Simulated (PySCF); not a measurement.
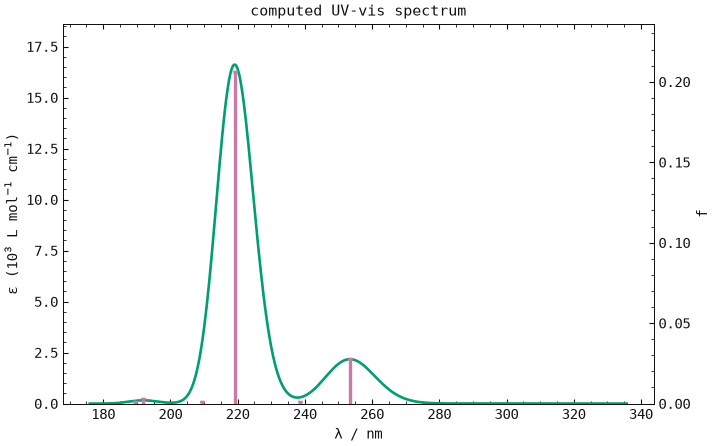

Computed absorption of C₆H₅BrO (4-bromophenol), SMILES Oc1ccc(Br)cc1. Vertical TDDFT excitations, PBE0/def2-SVPD in PySCF, at a GFN2-xTB geometry (no frequency check), gas phase. The lowest 6 singlet states are shown; each is broadened by a Gaussian of 1/e half-width 0.20 eV. Sticks give oscillator strengths (right axis).

Where is the maximum of the broadened curve, and how high is it?

At about 5.7 eV (219 nm), with ε near 17000 L mol⁻¹ cm⁻¹.

Which of the computed transitions is the brightest, and what character does the calculation give it?

S3 at 5.66 eV (219 nm), f = 0.205, mainly HOMO → LUMO+1 (88 %).

List the transitions behind the spectrum.

| state | E (eV) | λ (nm) | f | main character |
| --- | --- | --- | --- | --- |
| S1 | 4.89 | 253 | 0.027 | HOMO → LUMO (88 %) |
| S2 | 5.19 | 239 | 0.000 | HOMO → LUMO+2 (96 %) |
| S3 | 5.66 | 219 | 0.205 | HOMO → LUMO+1 (88 %) |
| S4 | 5.92 | 209 | 0.000 | HOMO → LUMO+3 (95 %) |
| S5 | 6.46 | 192 | 0.002 | HOMO−2 → LUMO (99 %) |
| S6 | 6.55 | 189 | 0.000 | HOMO−1 → LUMO+2 (96 %) |

Note: the tight-binding geometry is rougher than a DFT one and adds to the error; spin-orbit coupling is left out, and with Br it can shift these levels and split any degenerate set; core orbitals are frozen in the response.

Cost: the TDDFT PBE0/def2-SVPD run behind this (13 atoms in its input) took 32 s on one thread of Arm Neoverse V2, with a peak memory of 0.98 GiB. The host was shared with other jobs, which can slow a run.
